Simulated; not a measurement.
# ScAl2P3: one candidate of a structure search

The task: take a trial cell of ScAl2P3 to zero force and stress.

Computed with an electronic-structure code (DFT PBE, scalar-relativistic, plane waves, PAW, unless a step's input says otherwise).

## 1. The starting structure

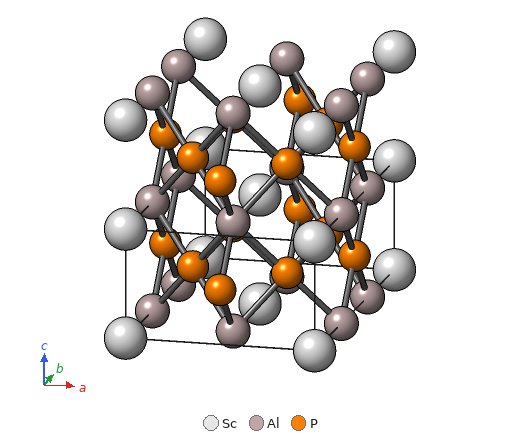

Start, viewed slightly off an axis; scandium white, aluminium light grey, phosphorus orange. 1×1×2 cells are drawn. Atoms on the faces are drawn again on the opposite ones. The cell drawn here is the conventional one.

Cell or atoms stand a little off a more symmetric structure (P6/mmm at a tolerance of 0.3 Å), so results at this geometry aren't those of that ideal crystal.

As a file:

```xyz
6
Lattice="2.9694 -5.1263 0.0000 2.9694 5.1263 0.0000 -0.0210 0.0000 3.4326" Properties=species:S:1:pos:R:3 pbc="T T T"
Sc    0.0000    0.0000    0.0000
Al    2.9694   -1.6814    0.0000
Al    2.9694    1.6814    0.0000
P     2.9589    0.0000    1.7163
P     1.4742    2.5631    1.7163
P     1.4742   -2.5631    1.7163
```

A structure generator made this guess: species swapped into a database cell of ErB2Rh3 (C2/m, No. 12), with Sc on the Er sites, Al on the B sites and P on the Rh sites. The dimensions are guesses.

## 2. A first look at the guess

The input, input.yaml:

```yaml
crystal:
  lattice:
    - [2.96936201, -5.12627839, 0.0]
    - [2.96936201, 5.12627839, 0.0]
    - [-0.02096884, 0.0, 3.43260277]
  atoms:
    - { symbol: Sc, position: [0.0, 0.0, 0.0] }
    - { symbol: Al, position: [0.66399999, 0.33600001, 0.0] }
    - { symbol: Al, position: [0.33600001, 0.66399999, 0.0] }
    - { symbol: P, position: [0.5, 0.5, 0.5] }
    - { symbol: P, position: [0.0, 0.5, 0.5] }
    - { symbol: P, position: [0.5, 0.0, 0.5] }
basis:
  ecutwfc: 420
kpoints:
  mp_grid: { grid: [4, 4, 6] }
hamiltonian:
  xc: pbe
scf:
  occupations: { method: gaussian, width: 0.1 }
  lower_state_search: "off"
output:
  forces: true
  stress: true
  eigenvalues: true
```

Started as:

```sh
$ dft run input.yaml --threads 1 --pin off --max-ram 2560MiB --backend cpu --events-out ev --progress --plain --runs-dir out
```

The program printed, cut to the lines that bear on the results:

```text
[...]
SCF converged after 6 iterations
Free energy (F): -5477.249799 eV
[...]
E sigma→0 (E₀):  -5477.241616 eV
Entropy (-TS):   -0.016366 eV (-2.728 meV/atom)
Fermi energy:    9.222495 eV
[...]
--- Forces (eV/Å), atoms counted from 1 ---
  atom   1  Sc     0.00000000     0.00000000     0.00000000
  atom   2  Al     0.00000000    -0.19689848    -0.00000000
  atom   3  Al    -0.00000000     0.19689848     0.00000000
  atom   4  P      0.00000000     0.00000000    -0.00000000
  atom   5  P     -0.00000000     0.00000000     0.00000000
  atom   6  P      0.00000000     0.00000000     0.00000000
[...]
--- Stress (GPa, compression-positive) ---
        3.829791      -0.000000       0.132820
       -0.000000       5.019085       0.000000
        0.132820       0.000000       5.484608
  P = ⅓ Tr σ = 4.7778 GPa (47.778 kbar)
--- Band table (eV; the first three rows and the last of 34) ---
  k-point 0: bands = ["-41.3716", "-20.0040", "-19.9974", "-19.8500", "-4.7538", "-1.2258", "-1.1562", "0.5606", "3.9667", "4.0608", "6.3282", "7.6358", "8.9722", "9.0054", "9.1284", "10.1170", "10.1196", "10.3077", "10.3461", "10.6011", "10.7734", "10.7782"]
[...]
```

Run time: 9.4 s. Hardware: 1 thread of Intel Xeon at 2.50GHz (Skylake/Cascade Lake), shared host; peak memory 0.4 GiB.

From the probe: pressure 4.8 GPa, largest force 0.20 eV/Å, gap on this mesh none (metal). A guess like this is first relaxed loosely on the coarse mesh.

## 3. A loose first relaxation

input.yaml: that of step 2 with these lines changed.

```diff
@@ -25 +25,6 @@
   eigenvalues: true
+relax:
+  adjacent_minimum: "off"
+  f_tol: 0.04
+  max_steps: 70
+  cell: { stress_tol: 0.4 }
```

Started as:

```sh
$ dft run input.yaml --threads 1 --pin off --max-ram 2560MiB --backend cpu --events-out ev --progress --plain --runs-dir out
```

The program printed:

```text
Warning: RAYON_NUM_THREADS=1 ignored (pool sized by the plan → 1); use --threads N
Engine: dft, x86_64-unknown-linux-gnu
Pseudopotentials: kind: paw
Pseudopotential: Sc, paw, valence charge 11, recommended cutoff 420 eV (normal), Sc.paw
Pseudopotential: Al, paw, valence charge 3, recommended cutoff 420 eV (normal), Al.paw
Pseudopotential: P, paw, valence charge 5, recommended cutoff 420 eV (normal), P.paw
Functional definition: PBE
  parameter kappa = 0.804
  parameter beta = 0.06672455060314922
  exchange = pbe_x(kappa = kappa, mu = beta*pi^2/3)
  correlation = pbe_c(beta = beta)
Crystal: 6 atoms, lattice volume = 104.501 Å³
Basis set: ecut = 420 eV, 2051 PW (Γ), exchange–correlation on 80×80×48 points (8 copies of the dense FFT grid, shifted against one another)
Bands: 22, of which v1, the nominal top of the filled ones, is band 16 counted from 1 (15 counted from 0)
Symmetry: 4 space group operations
Space group: C2/m (ITA 12), of the structure as read, at distance tolerance 4.7e-5 Å
k-points: 34 of 96
Non-local potential: Sc, projectors of the file, l = 0: 3, l = 1: 2, l = 2: 3, l = 3: 1
Non-local potential: Al, projectors of the file, l = 0: 2, l = 1: 2, l = 2: 1
Non-local potential: P, projectors of the file, l = 0: 2, l = 1: 2, l = 2: 2
PAW form: soft (Blöchl's): semilocal exchange-correlation on the pseudo side does not see the compensation charge
PAW one-centre angular grid: Sc, 590 points (default); XC on 64 Gauss nodes
PAW one-centre angular grid: Al, 110 points (default); XC on 64 Gauss nodes
PAW one-centre angular grid: P, 110 points (default); XC on 64 Gauss nodes
Initial density: superposition of atomic densities (neutral atoms: chi_scale 0, normalization atom), corrected by the library's trained network
Initial wavefunctions: pseudopotential atomic-orbital guess
Functional: x = pbe(κ = 0.804, μ = 0.2195149727645171), c = pbe(β = 0.06672455060314922)
SCF iter   1: F=—  HF=-5477.251341 eV  |F-HF|=—  |Δ(HF+E_count)|=         —  Δρ=3.71e-3  dr2=1.13e-2  ethr=1.77e-3  ⟨swp⟩=6.9  Hψ=4109  notcnv=0
preconditioner: auto → Kerker (q_TF=auto, 2.240 Å⁻¹)  [metal: Δε(μ)=0.019 eV  Ē_g=6.649 eV  σ=0.100 eV  W_gap=0.11  n_scr=26 (ndim 8)  ℏωp=17.8 eV  f_vac=0.000  D(μ)=3.18/eV (n_scr^D=26)]
SCF iter   2: F=—  HF=-5477.250007 eV  |F-HF|=—  |Δ(HF+E_count)|=   1.33e-3  Δρ=2.26e-3  dr2=4.93e-3  ethr=3.54e-5  ⟨swp⟩=2.0  Hψ=1160  notcnv=0  defer=1
SCF iter   3: F=—  HF=-5477.249763 eV  |F-HF|=—  |Δ(HF+E_count)|=   2.44e-4  Δρ=3.56e-4  dr2=2.44e-4  ethr=1.54e-5  ⟨swp⟩=2.4  Hψ=1132  notcnv=0  defer=1
SCF iter   4: F=—  HF=-5477.249740 eV  |F-HF|=—  |Δ(HF+E_count)|=   2.28e-5  Δρ=1.28e-4  dr2=2.97e-5  ethr=7.62e-7  ⟨swp⟩=1.5  Hψ=737  notcnv=0  defer=1
SCF iter   5: F=—  HF=-5477.249799 eV  |F-HF|=—  |Δ(HF+E_count)|=   5.88e-5  Δρ=2.57e-5  dr2=9.09e-7  ethr=9.28e-8  ⟨swp⟩=2.1  Hψ=937  notcnv=0  defer=1
SCF iter   6: F=-5477.249799 eV  HF=-5477.249799 eV  |F-HF|=3.90e-8  |Δ(HF+E_count)|=   5.37e-8  Δρ=6.36e-6  dr2=6.50e-8  ethr=3.13e-10  ⟨swp⟩=8.9  Hψ=3852  notcnv=0
SCF 1 converged in 6 iterations: F = -5477.249799 eV  dr2 = 6.50e-8
relax step   1: F+E_penalty+E_count = -5477.24979873 eV  Δ(F+E_penalty+E_count) = +0.000e0 eV  max|allowed force component| = 1.969e-1 eV/Å  Δτ_max = 0.0000 Å  P = +4.778 GPa  Ω = 104.501 Å³  (6 SCF iters, dr2 threshold 1.00e-7 eV, accepted)
Crystal: 6 atoms, lattice volume = 108.774 Å³
Basis set: ecut = 420 eV, 2145 PW (Γ), exchange–correlation on 80×80×48 points (8 copies of the dense FFT grid, shifted against one another)
Initial density: handed on by an earlier stage of this run
Initial wavefunctions: those handed on with the density
iter 1 solved again at ethr=3.88e-5 eV; its pass at ethr=3.10e-3 eV (dr2=1.24e-2 eV) is discarded
SCF iter   1: F=—  HF=-5477.335181 eV  |F-HF|=—  |Δ(HF+E_count)|=         —  Δρ=2.37e-3  dr2=1.25e-2  ethr=3.88e-5  ⟨swp⟩=1.8  Hψ=4953  notcnv=0
preconditioner: auto → Kerker (q_TF=auto, 2.225 Å⁻¹)  [metal: Δε(μ)=0.007 eV  Ē_g=6.439 eV  σ=0.100 eV  W_gap=0.04  n_scr=26 (ndim 8)  ℏωp=17.4 eV  f_vac=0.000  D(μ)=3.24/eV (n_scr^D=26)]
SCF iter   2: F=—  HF=-5477.333438 eV  |F-HF|=—  |Δ(HF+E_count)|=   1.74e-3  Δρ=1.36e-3  dr2=4.26e-3  ethr=3.88e-5  ⟨swp⟩=1.0  Hψ=749  notcnv=0
SCF iter   3: F=—  HF=-5477.332634 eV  |F-HF|=—  |Δ(HF+E_count)|=   8.04e-4  Δρ=1.84e-4  dr2=5.15e-5  ethr=1.33e-5  ⟨swp⟩=1.8  Hψ=821  notcnv=0
SCF iter   4: F=—  HF=-5477.332699 eV  |F-HF|=—  |Δ(HF+E_count)|=   6.50e-5  Δρ=5.43e-5  dr2=4.36e-6  ethr=1.61e-7  ⟨swp⟩=2.8  Hψ=1272  notcnv=0
iter 5 did not close the SCF: its close was put off for the readings that it lacked (scf_convergence_deferred on its scf_iter line)
SCF iter   5: F=-5477.332699 eV  HF=-5477.332699 eV  |F-HF|=3.05e-9  |Δ(HF+E_count)|=   3.11e-7  Δρ=1.18e-5  dr2=1.87e-7  ethr=1.36e-8  ⟨swp⟩=2.0  Hψ=971  notcnv=0
SCF iter   6: F=-5477.332699 eV  HF=-5477.332699 eV  |F-HF|=8.21e-10  |Δ(HF+E_count)|=   2.22e-8  Δρ=2.96e-6  dr2=8.08e-9  ethr=5.85e-10  ⟨swp⟩=4.2  Hψ=3247  notcnv=0
SCF 2 converged in 6 iterations: F = -5477.332699 eV  dr2 = 8.08e-9
relax step   2: F+E_penalty+E_count = -5477.33269919 eV  Δ(F+E_penalty+E_count) = -8.290e-2 eV  max|allowed force component| = 1.197e-1 eV/Å  Δτ_max = 0.0078 Å  P = +1.600 GPa  Ω = 108.774 Å³  energy of the carried Pulay correction = -8.672e-4 eV  (6 SCF iters, dr2 threshold 6.00e-7 eV, accepted)
Crystal: 6 atoms, lattice volume = 111.244 Å³
Basis set: ecut = 420 eV, 2181 PW (Γ), exchange–correlation on 80×80×48 points (8 copies of the dense FFT grid, shifted against one another)
iter 1 solved again at ethr=8.12e-6 eV; its pass at ethr=3.10e-3 eV (dr2=2.60e-3 eV) is discarded
SCF iter   1: F=—  HF=-5477.345840 eV  |F-HF|=—  |Δ(HF+E_count)|=         —  Δρ=1.16e-3  dr2=2.53e-3  ethr=8.12e-6  ⟨swp⟩=2.0  Hψ=5014  notcnv=0
preconditioner: auto → Kerker (q_TF=auto, 2.217 Å⁻¹)  [metal: Δε(μ)=0.102 eV  Ē_g=6.314 eV  σ=0.100 eV  W_gap=0.45  n_scr=26 (ndim 8)  ℏωp=17.2 eV  f_vac=0.000  D(μ)=3.33/eV (n_scr^D=26)]
SCF iter   2: F=—  HF=-5477.345319 eV  |F-HF|=—  |Δ(HF+E_count)|=   5.21e-4  Δρ=6.90e-4  dr2=9.48e-4  ethr=7.90e-6  ⟨swp⟩=1.1  Hψ=750  notcnv=0
SCF iter   3: F=—  HF=-5477.345096 eV  |F-HF|=—  |Δ(HF+E_count)|=   2.23e-4  Δρ=8.80e-5  dr2=7.54e-6  ethr=2.96e-6  ⟨swp⟩=2.3  Hψ=1071  notcnv=0
SCF iter   4: F=—  HF=-5477.345171 eV  |F-HF|=—  |Δ(HF+E_count)|=   7.51e-5  Δρ=2.80e-5  dr2=1.48e-6  ethr=2.36e-8  ⟨swp⟩=2.1  Hψ=1156  notcnv=0
iter 5 did not close the SCF: its close was put off for the readings that it lacked (scf_convergence_deferred on its scf_iter line)
SCF iter   5: F=-5477.345171 eV  HF=-5477.345171 eV  |F-HF|=1.30e-8  |Δ(HF+E_count)|=   1.04e-7  Δρ=5.48e-6  dr2=5.54e-8  ethr=4.62e-9  ⟨swp⟩=2.6  Hψ=1173  notcnv=0
SCF iter   6: F=-5477.345171 eV  HF=-5477.345171 eV  |F-HF|=6.85e-10  |Δ(HF+E_count)|=  5.81e-10  Δρ=1.57e-6  dr2=2.79e-9  ethr=1.73e-10  ⟨swp⟩=3.7  Hψ=3406  notcnv=0
SCF 3 converged in 6 iterations: F = -5477.345171 eV  dr2 = 2.79e-9
relax step   3: F+E_penalty+E_count = -5477.34517083 eV  Δ(F+E_penalty+E_count) = -1.247e-2 eV  max|allowed force component| = 8.476e-3 eV/Å  Δτ_max = 0.0158 Å  P = -0.187 GPa  Ω = 111.244 Å³  energy of the carried Pulay correction = -1.353e-3 eV  (6 SCF iters, dr2 threshold 6.00e-7 eV, accepted)
Crystal: 6 atoms, lattice volume = 111.078 Å³
Basis set: ecut = 420 eV, 2175 PW (Γ), exchange–correlation on 80×80×48 points (8 copies of the dense FFT grid, shifted against one another)
iter 1 solved again at ethr=1.01e-6 eV; its pass at ethr=3.10e-3 eV (dr2=3.22e-4 eV) is discarded
SCF iter   1: F=—  HF=-5477.345622 eV  |F-HF|=—  |Δ(HF+E_count)|=         —  Δρ=3.86e-4  dr2=3.33e-4  ethr=1.01e-6  ⟨swp⟩=3.0  Hψ=4642  notcnv=0
preconditioner: auto → Kerker (q_TF=auto, 2.217 Å⁻¹)  [metal: Δε(μ)=0.105 eV  Ē_g=6.316 eV  σ=0.100 eV  W_gap=0.47  n_scr=26 (ndim 8)  ℏωp=17.3 eV  f_vac=0.000  D(μ)=3.39/eV (n_scr^D=26)]
SCF iter   2: F=—  HF=-5477.345649 eV  |F-HF|=—  |Δ(HF+E_count)|=   2.75e-5  Δρ=2.20e-4  dr2=1.19e-4  ethr=1.01e-6  ⟨swp⟩=1.0  Hψ=748  notcnv=0
SCF iter   3: F=—  HF=-5477.345622 eV  |F-HF|=—  |Δ(HF+E_count)|=   2.76e-5  Δρ=3.48e-5  dr2=3.20e-6  ethr=3.72e-7  ⟨swp⟩=2.4  Hψ=1078  notcnv=0
iter 4 did not close the SCF: its close was put off for the readings that it lacked (scf_convergence_deferred on its scf_iter line)
SCF iter   4: F=-5477.345621 eV  HF=-5477.345621 eV  |F-HF|=1.26e-8  |Δ(HF+E_count)|=   5.84e-7  Δρ=9.83e-6  dr2=1.20e-7  ethr=1.00e-8  ⟨swp⟩=2.5  Hψ=1130  notcnv=0
iter 5 did not close the SCF: its close was put off for the readings that it lacked (scf_convergence_deferred on its scf_iter line)
SCF iter   5: F=-5477.345621 eV  HF=-5477.345621 eV  |F-HF|=2.70e-10  |Δ(HF+E_count)|=   7.49e-9  Δρ=1.73e-6  dr2=3.20e-9  ethr=3.76e-10  ⟨swp⟩=2.6  Hψ=1236  notcnv=0
SCF iter   6: F=-5477.345621 eV  HF=-5477.345621 eV  |F-HF|=4.00e-11  |Δ(HF+E_count)|=  7.69e-10  Δρ=4.31e-7  dr2=2.02e-10  ethr=1.00e-11  ⟨swp⟩=2.6  Hψ=2913  notcnv=0
SCF 4 converged in 6 iterations: F = -5477.345621 eV  dr2 = 2.02e-10
relax step   4: F+E_penalty+E_count = -5477.34562116 eV  Δ(F+E_penalty+E_count) = -4.503e-4 eV  max|allowed force component| = 1.104e-3 eV/Å  Δτ_max = 0.0019 Å  P = -0.001 GPa  Ω = 111.078 Å³  energy of the carried Pulay correction = -1.321e-3 eV  (6 SCF iters, dr2 threshold 4.79e-7 eV, accepted)
Basis set: ecut = 420 eV, 2175 PW (Γ), exchange–correlation on 90×90×48 points (8 copies of the dense FFT grid, shifted against one another)
Initial wavefunctions: pseudopotential atomic-orbital guess (no wavefunctions were taken with the density)
iter 1 solved again at ethr=1.39e-6 eV; its pass at ethr=3.10e-3 eV (dr2=4.44e-4 eV) is discarded
SCF iter   1: F=—  HF=-5477.347484 eV  |F-HF|=—  |Δ(HF+E_count)|=         —  Δρ=6.19e-5  dr2=5.20e-7  ethr=1.39e-6  ⟨swp⟩=3.1  Hψ=6011  notcnv=0
eigensolver tolerance schedule: the retry pair's looser diagonalisation over-reported the residual by 854.50 of it (diagonalisation noise at 0.62 of the residual, at the tolerance the schedule requests for it); recorded, not acted on — ethr = c·dr2/N_el stays at c = 1.0e-1
preconditioner: auto → Kerker (q_TF=auto, 2.217 Å⁻¹)  [metal: Δε(μ)=0.104 eV  Ē_g=6.314 eV  σ=0.100 eV  W_gap=0.46  n_scr=26 (ndim 8)  ℏωp=17.3 eV  f_vac=0.000  D(μ)=3.41/eV (n_scr^D=26)]
SCF iter   2: F=—  HF=-5477.347504 eV  |F-HF|=—  |Δ(HF+E_count)|=   2.02e-5  Δρ=3.31e-5  dr2=1.34e-7  ethr=1.62e-9  ⟨swp⟩=2.6  Hψ=1347  notcnv=0
iter 3 did not close the SCF: its close was put off for the readings that it lacked (scf_convergence_deferred on its scf_iter line)
SCF iter   3: F=-5477.347506 eV  HF=-5477.347506 eV  |F-HF|=5.85e-9  |Δ(HF+E_count)|=   1.07e-6  Δρ=2.66e-6  dr2=1.75e-9  ethr=4.19e-10  ⟨swp⟩=2.0  Hψ=1250  notcnv=0
iter 4 did not close the SCF: its close was put off for the readings that it lacked (scf_convergence_deferred on its scf_iter line)
SCF iter   4: F=-5477.347506 eV  HF=-5477.347506 eV  |F-HF|=3.00e-11  |Δ(HF+E_count)|=   6.12e-9  Δρ=3.60e-7  dr2=1.31e-10  ethr=5.47e-12  ⟨swp⟩=2.0  Hψ=1161  notcnv=0
iter 5 did not close the SCF: its close was put off for the readings that it lacked (scf_convergence_deferred on its scf_iter line)
SCF iter   5: F=-5477.347506 eV  HF=-5477.347506 eV  |F-HF|=3.64e-12  |Δ(HF+E_count)|=  2.36e-11  Δρ=6.67e-8  dr2=7.14e-12  ethr=1.00e-12  ⟨swp⟩=1.2  Hψ=766  notcnv=0
SCF iter   6: F=-5477.347506 eV  HF=-5477.347506 eV  |F-HF|=0.00e0  |Δ(HF+E_count)|=  1.82e-12  Δρ=1.14e-8  dr2=2.25e-13  ethr=1.00e-12  ⟨swp⟩=3.3  Hψ=2490  notcnv=0
SCF 5 converged in 6 iterations: F = -5477.347506 eV  dr2 = 2.25e-13
relax step   5: F+E_penalty+E_count = -5477.34750552 eV  Δ(F+E_penalty+E_count) = -1.884e-3 eV  max|allowed force component| = 1.072e-3 eV/Å  Δτ_max = 0.0000 Å  P = +0.027 GPa  Ω = 111.078 Å³  stress off target by 4.16e-2 GPa  SCF on the basis re-selected at this cell (its energy is not comparable with the rows above)  (6 SCF iters)
basis re-selected at this cell: Δ(F+E_penalty+E_count) = -1.884e-3 eV, ΔP = +0.028 GPa vs the last step (what re-selecting the basis moved, of the pressure what is left beyond the Pulay correction that the steps carried, after the strain that the cell walked since its last selection, with what the two solves' SCF thresholds leave and, on support functions, any second-order correction that the steps lacked; it is no measure of the basis error at this ecutwfc). The dense FFT grid was sized anew with the basis: this SCF ran on 45×45×24 points, the steps before it on 40×40×24, so part of this shift can come from that change (see relax.cell in the input reference). This SCF's stress stands 4.16e-2 GPa from its target on what of the cell is left free (relax.cell.stress_tol is 4.00e-1 GPa) and its largest allowed force component is 1.07e-3 eV/Å (relax.f_tol is 4.00e-2 eV/Å): within both
SCF converged after 6 iterations
Free energy (F): -5477.347506 eV
Harris-Foulkes:  -5477.347506 eV  (|F-HF|=0.00e0)
Internal energy: -5477.330439 eV  (E = F + TS)
E sigma→0 (E₀):  -5477.338972 eV
Entropy (-TS):   -0.017067 eV (-2.844 meV/atom)
Fermi energy:    8.478443 eV
--- Per-component energies (eV) ---
  E_band       = -130.328645
  E_kinetic    = 517.646360
  E_local      = -1095.129570  (includes V_loc(G=0)·N_el)
  E_nonlocal   = 206.139267
  E_hartree    = 378.439464
  E_xc         = -368.396885
  E_vxc        = -369.625576  (∫ρ·V_xc dr)
  E_paw        = -3598.338745  (= ΣΔE_a)
  E_vpaw       = -146.238072  (= ΣTr[D̂ρ^β])
  E_aug_tail   = 0.000014  (compensation charges beyond the density's cutoff)
  E_ewald      = -1517.690343
  E_smearing   = -0.017067  (= −TS)
  E_closure    = 0.000000  (closes the sum)
  Σ components = -5477.347506   (vs F -5477.347506, Δ=0.00e0)
--- Forces (eV/Å), atoms counted from 1 ---
  atom   1  Sc     0.00000000     0.00000000     0.00000000
  atom   2  Al     0.00000000    -0.00107237    -0.00000000
  atom   3  Al     0.00000000     0.00107237     0.00000000
  atom   4  P      0.00000000     0.00000000     0.00000000
  atom   5  P     -0.00000000     0.00000000    -0.00000000
  atom   6  P      0.00000000     0.00000000     0.00000000
  max |Σ_I F_I| component: 1.58e-30 eV/Å
--- Stress (GPa, compression-positive) ---
        0.036640      -0.000000       0.008474
       -0.000000       0.016307       0.000000
        0.008474       0.000000       0.027293
  P = ⅓ Tr σ = 0.0267 GPa (0.267 kbar)
--- Band table (eV; the first three rows and the last of 34) ---
  k-point 0: bands = ["-42.2844", "-20.9175", "-20.9156", "-20.7372", "-5.0285", "-1.7773", "-1.7666", "0.1757", "3.5506", "3.5563", "5.8790", "6.9222", "8.3697", "8.4103", "8.4192", "9.2435", "9.2517", "9.3350", "9.3566", "9.6741", "9.9467", "9.9471"]
  k-point 1: bands = ["-42.2823", "-20.9148", "-20.9129", "-20.7638", "-4.7581", "-1.5365", "-1.5258", "0.4516", "3.7701", "3.7748", "3.7761", "6.6956", "6.7048", "7.3850", "9.0260", "9.2627", "9.2756", "9.4115", "9.5318", "9.5393", "9.8339", "9.9884"]
  k-point 2: bands = ["-42.2781", "-20.9096", "-20.9077", "-20.8164", "-4.0471", "-0.9185", "-0.9078", "1.1817", "1.3503", "4.3230", "4.3284", "4.5490", "4.5591", "6.5321", "8.6127", "8.9423", "8.9444", "9.7396", "9.7458", "9.8943", "9.9074", "9.9486"]
  k-point 33: bands = ["-42.2760", "-20.9071", "-20.9051", "-20.8425", "-2.8875", "-2.0791", "-0.5849", "0.9666", "1.7147", "3.5169", "3.5366", "5.9140", "6.5031", "6.6151", "6.8113", "6.9426", "8.6237", "8.8913", "9.4625", "9.8316", "9.9701", "10.2911"]
--- Relaxed structure (4 steps of the walk, 4 accepted, 1 SCFs on fresh bases) ---
  F+E_penalty+E_count = -5477.34750552 eV   max|allowed force component| = 1.072e-3 eV/Å   (the final SCF, on the basis selected at the relaxed cell)
  cell:  # Å, volume = 111.0785 Å³
    - [3.037454035543461, -5.270964830271381, 0.008576895558368325]
    - [3.037454035543461, 5.270964830271381, 0.008576895558368349]
    - [-0.011534737802821587, 8.06697703814262e-18, 3.4689332047829855]
  atoms:
    - { symbol: Sc, position: [3.068377166299567e-35, 5.573027125932675e-35, -9.351164278893223e-36] }
    - { symbol: Al, position: [0.6664887107002601, 0.3335112892997399, 4.336808689942018e-19] }
    - { symbol: Al, position: [0.3335112892997399, 0.6664887107002601, 0.0] }
    - { symbol: P, position: [0.5, 0.5, 0.49999999999999994] }
    - { symbol: P, position: [-1.8973538018496328e-17, 0.5, 0.5] }
    - { symbol: P, position: [0.5, -1.9949319973733282e-17, 0.5000000000000001] }
```

It took 57 s on 1 thread of Intel Xeon at 2.50GHz (Skylake/Cascade Lake), shared host; peak memory 0.44 GiB.

Relaxation path:

```
step  energy from step 1 (eV/cell)  largest force component (eV/Å)  pressure (GPa)  volume (Å³)
   1                        0.0000                          0.1969            4.78       104.50
   2                       -0.0829                          0.1197            1.60       108.77
   3                       -0.0954                          0.0085           -0.19       111.24
   4                       -0.0958                          0.0011            0.00       111.08
   5                       -0.0977                          0.0011            0.03       111.08
```

Step 1 is the start. Step 5 repeats the geometry before it on a plane-wave basis chosen anew for that cell, so its energy need not be comparable with the rows above.

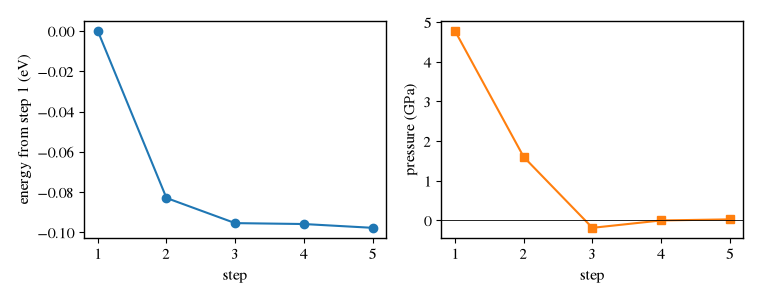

Energy and pressure along the relaxation.

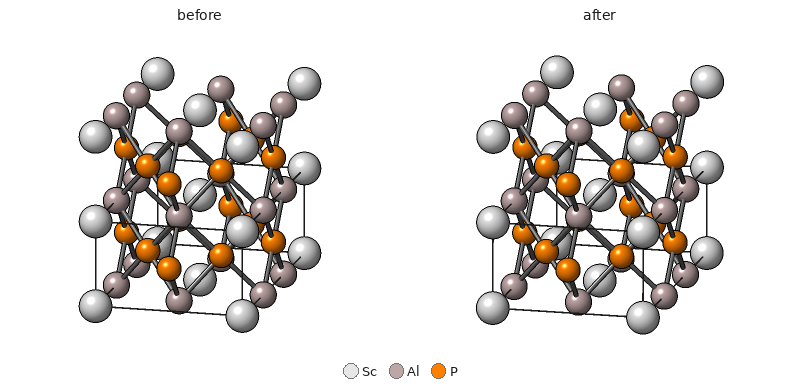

Before and after, at one scale.

Lengths and angles in the start's conventional setting:

|  | before | after | change |
| --- | --- | --- | --- |
| a (Å) | 5.939 | 6.075 | +2.3 % |
| b (Å) | 10.253 | 10.542 | +2.8 % |
| c (Å) | 3.433 | 3.469 | +1.1 % |
| β (°) | 90.35 | 90.03 | -0.4 % |
| volume (Å³/atom) | 17.42 | 18.51 | +6.3 % |
| shortest distance (Å) | 2.403 | 2.467 | +2.7 % |
| space group (0.01 Å) | C2/m | Cmmm | changed |

The run keeps the 4 symmetry operations of the start, so it could not have lowered the symmetry.

(Continued in part 2 of 3.)
